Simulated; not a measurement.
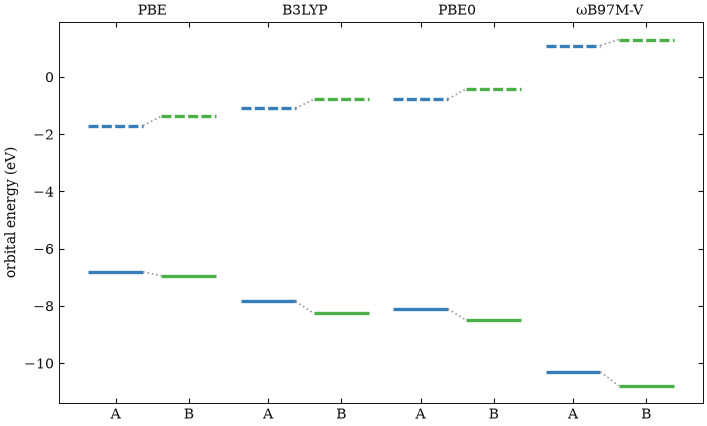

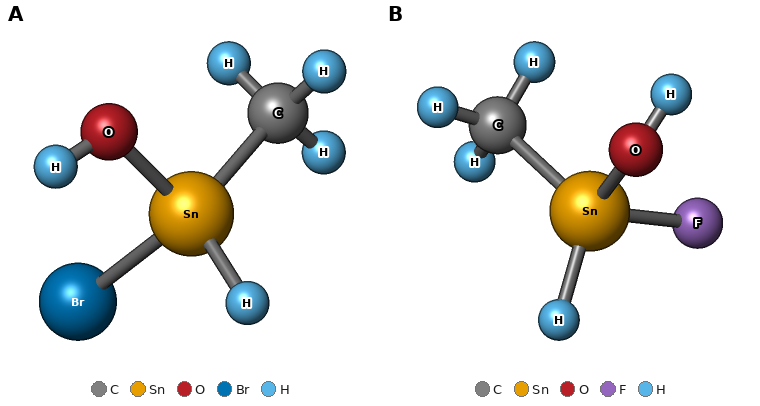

One change: A, CH₅BrOSn (SMILES [CH3][Sn@@H]([OH])[Br]), becomes B, CH₅FOSn (SMILES [CH3][Sn@H]([OH])[F]). Br on Sn is replaced by F. HOMO (solid) and LUMO (dashed) computed in def2-TZVPP at PBE0-D4/def2-TZVP geometries, both minima by their frequencies, gas phase. Empty levels above zero depend strongly on the basis.

Q: What does the change do to HOMO and LUMO?

A: PBE: the HOMO falls by 0.14 eV, the LUMO rises by 0.32 eV, and the separation goes from 5.11 to 5.57 eV. B3LYP: the HOMO falls by 0.41 eV, the LUMO rises by 0.32 eV, and the separation goes from 6.75 to 7.47 eV. PBE0: the HOMO falls by 0.40 eV, the LUMO rises by 0.36 eV, and the separation goes from 7.32 to 8.09 eV. ωB97M-V: the HOMO falls by 0.49 eV, the LUMO rises by 0.21 eV, and the separation goes from 11.40 to 12.09 eV.

Q: Do the functionals agree on the effect?

A: They agree on the direction for both levels; the HOMO shift lies between −0.49 and −0.14 eV and the LUMO shift between 0.21 and 0.36 eV, while the separations themselves differ by up to 6.5 eV between functionals.

Caveats: core potentials past krypton; spin-orbit coupling is left out, and with Sn it can shift these values.
